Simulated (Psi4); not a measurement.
# MP2/def2-TZVPPD (density fitting, core potential, density fitting for correlation, sweep point 5) run of C2H5I (SMILES CCI)

Aim: the vertical ionisation energy of C2H5I at MP2/def2-TZVPPD (density fitting, core potential, density fitting for correlation, sweep point 5), from 2 runs. 

Program for the calculation: Psi4 1.11.

**1. The system as given**

C2H5I has 8 atoms, charge 0, and is taken as a singlet. As SMILES, `CCI`. The coordinates come from a PBE0-D4/def2-TZVP relaxation.

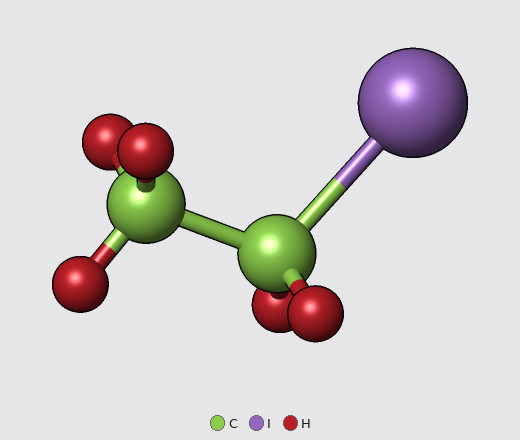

The structure, seen from a chosen angle (carbon green, iodine purple, hydrogen red).

**2. A single-point energy at MP2/def2-TZVPPD (density fitting, core potential, density fitting for correlation, sweep point 5)**

The input, calc.dat:

```
memory 1.6 GB

molecule geom {
  0 1
  C     -0.94522211     1.10016076    -0.56657769
  C      0.47743931    -1.19793518     0.32886904
  I      3.99765892    -0.21911374     2.10173450
  H     -2.71886236     0.50710801    -1.45321829
  H      0.14082239     2.16643872    -1.95701927
  H     -1.40187443     2.36272457     0.99775650
  H      0.99941946    -2.45823133    -1.20899008
  H     -0.54938118    -2.26115179     1.75748309
  units au
  symmetry c1
}

set basis def2-TZVPPD
set reference rhf
set puream true
set scf_type df
set num_frozen_docc 6

energy('mp2')
```

Run with:

```
$ psi4 -n 1 calc.dat calc.out
```

calc.out, cut to the lines that bear on the results:

```text
[...]
    !!!  WARNING: ECP capability is in beta. Please check occupations closely.  !!!
[...]
  Running in c1 symmetry.
[...]
  Nuclear repulsion =  121.359122360299111
[...]
  Multiplicity = 1
[...]
  Nalpha       = 21
  Nbeta        = 21
[...]
    Number of basis functions: 218
[...]
   @DF-RHF iter   1:  -375.01041373950216   -2.37153e+00   3.69548e-03 ADIIS/DIIS
[...]
   @DF-RHF iter  12:  -375.33974306686616   -1.35287e-11   3.07276e-09 DIIS
[...]
    Orbital Energies [Eh]
    ---------------------
    Doubly Occupied:
       1A    -11.285800     2A    -11.235807     3A     -7.720867
       4A     -5.574520     5A     -5.566344     6A     -5.566284
       7A     -2.270442     8A     -2.266326     9A     -2.266271
      10A     -2.257076    11A     -2.257074    12A     -1.061099
      13A     -0.904543    14A     -0.813878    15A     -0.643835
      16A     -0.595776    17A     -0.554810    18A     -0.524417
      19A     -0.436723    20A     -0.358375    21A     -0.357628
[...]
  @DF-RHF Final Energy:  -375.33974306686616
   => Energetics <=
    Nuclear Repulsion Energy =            121.3591223602991107
    One-Electron Energy =                -864.3619419926340015
    Two-Electron Energy =                 367.6630765654687139
    Total Energy =                       -375.3397430668661627
[...]
 Multipole Moments:
 ------------------------------------------------------------------------------------
     Multipole            Electronic (a.u.)      Nuclear  (a.u.)        Total (a.u.)
 ------------------------------------------------------------------------------------
 L = 1.  Multiply by 2.5417464519 to convert [e a0] to [Debye]
 Dipole X            :         39.7607327          -40.5608901           -0.8001574
 Dipole Y            :         -2.1152236            1.9714610           -0.1437626
 Dipole Z            :         20.8995255          -21.3077356           -0.4082100
 Magnitude           :                                                    0.9097005
[...]
```

Run time: 10 s. Hardware: 1 thread of Intel Xeon at 2.70GHz, shared host; peak memory 0.43 GiB.

**3. The doublet cation at the same level**

The input, input.inp:

```
memory 1600 MB

molecule mol {
  1 2
  C     -0.94522211     1.10016076    -0.56657769
  C      0.47743931    -1.19793518     0.32886904
  I      3.99765892    -0.21911374     2.10173450
  H     -2.71886236     0.50710801    -1.45321829
  H      0.14082239     2.16643872    -1.95701927
  H     -1.40187443     2.36272457     0.99775650
  H      0.99941946    -2.45823133    -1.20899008
  H     -0.54938118    -2.26115179     1.75748309
  units bohr
  symmetry c1
}

set globals {
  basis           def2-TZVPPD
  reference       uhf
  puream          true
  scf_type        df
  num_frozen_docc 6
  maxiter         100
}

energy('mp2')
```

Run with:

```
$ psi4 -n 1 input.inp input.out
```

input.out, cut to the lines that bear on the results:

```text
[...]
    !!!  WARNING: ECP capability is in beta. Please check occupations closely.  !!!
[...]
  Running in c1 symmetry.
[...]
  Nuclear repulsion =  121.359122360299111
[...]
  Multiplicity = 2
[...]
  Nalpha       = 21
  Nbeta        = 20
[...]
    Number of basis functions: 218
[...]
   @DF-UHF iter   1:  -374.76931638000252   -2.13044e+00   3.08311e-03 DIIS/ADIIS
[...]
   @DF-UHF iter  16:  -375.02533678715042   -1.82467e-11   6.07602e-09 DIIS
[...]
   @S^2 Observed:                7.634686274E-01
[...]
    Orbital Energies [Eh]
    ---------------------
    Alpha Occupied:
       1A    -11.503374     2A    -11.409589     3A     -8.031228
       4A     -5.891998     5A     -5.876056     6A     -5.868425
       7A     -2.583468     8A     -2.581139     9A     -2.572809
      10A     -2.562277    11A     -2.561633    12A     -1.278373
      13A     -1.168113    14A     -1.037319    15A     -0.850684
      16A     -0.788105    17A     -0.747745    18A     -0.715316
      19A     -0.683734    20A     -0.672236    21A     -0.631924
    Alpha Virtual:
      22A     -0.125805    23A     -0.082159    24A     -0.070171
      25A     -0.063911    26A     -0.050083    27A     -0.024600
[...]
  @DF-UHF Final Energy:  -375.02533678715042
   => Energetics <=
    Nuclear Repulsion Energy =            121.3591223602991107
    One-Electron Energy =                -853.6280067126450604
    Two-Electron Energy =                 357.2435475651955130
    Total Energy =                       -375.0253367871504224
  UHF NO Occupations:
  HONO-2 :   19  A 1.9980628
  HONO-1 :   20  A 1.9959788
[...]
 Multipole Moments:
 ------------------------------------------------------------------------------------
     Multipole            Electronic (a.u.)      Nuclear  (a.u.)        Total (a.u.)
 ------------------------------------------------------------------------------------
 L = 1.  Multiply by 2.5417464519 to convert [e a0] to [Debye]
 Dipole X            :         39.6320314          -40.5608901           -0.9288587
 Dipole Y            :         -2.1996695            1.9714610           -0.2282085
 Dipole Z            :         20.8379457          -21.3077356           -0.4697898
 Magnitude           :                                                    1.0656266
[...]
```

It took 11 s on 1 thread of Intel Xeon at 2.70GHz, shared host; peak memory 0.43 GiB.

**4. What came out**

At MP2/def2-TZVPPD (density fitting, core potential, density fitting for correlation, sweep point 5), 6 core orbitals frozen:

```
                                                                  quantity          value
                                               singlet C2H5I: total energy  -376.20048 Eh
                        singlet C2H5I: HOMO energy (Hartree–Fock orbitals)       -9.73 eV
                        singlet C2H5I: LUMO energy (Hartree–Fock orbitals)        1.28 eV
                      singlet C2H5I: HOMO–LUMO gap (Hartree–Fock orbitals)       11.01 eV
                singlet C2H5I: correlation energy (6 core orbitals frozen)     -860.7 mEh
                                              doublet cation: total energy  -375.84653 Eh
doublet cation: HOMO energy (Hartree–Fock orbitals) (highest over α and β)      -16.70 eV
 doublet cation: LUMO energy (Hartree–Fock orbitals) (lowest over α and β)       -7.48 eV
               doublet cation: correlation energy (6 core orbitals frozen)     -821.2 mEh
                         doublet cation: ⟨S²⟩ of the reference determinant          0.763
                        vertical ionisation energy (to the doublet cation)       9.631 eV
```

**Reading.** The vertical ionisation energy comes to 9.63 eV (222 kcal/mol).
